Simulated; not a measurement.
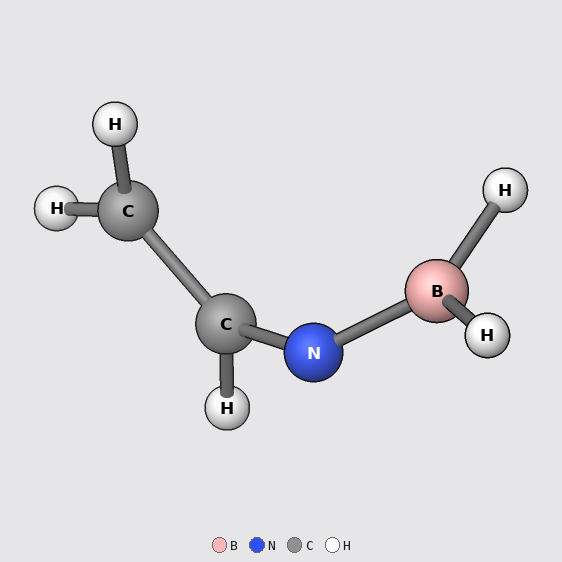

Every bond is drawn as one stick, whatever its order.

The species has charge −1 and is a spin singlet. Computed geometry: PBE-D4/def2-SVPD optimisation. No frequency run is at hand to confirm it as a minimum.

Q: Give the formula.

A: C₂H₅BN⁻, 9 atoms: 2 carbon, 5 hydrogen, 1 boron and 1 nitrogen.

Q: How many sets of symmetry-equivalent atoms are there?

A: 9: 1 B, 1 N, 1 C, 1 C, 1 H, 1 H, 1 H, 1 H, 1 H.

Q: Give the symmetry (Schoenflies symbol).

A: C1.

Q: How many bonds of each kind are drawn?

A: 3 C–H, 2 B–H, 1 B–N, 1 C–N, 1 C–C. Sticks follow a distance rule.

Run time: the calculation behind this (9 atoms in its input) took 21 s (wall time) on 2 threads of Intel Xeon Platinum 8488C. The host was shared, so the time is rough. The program was a development build.
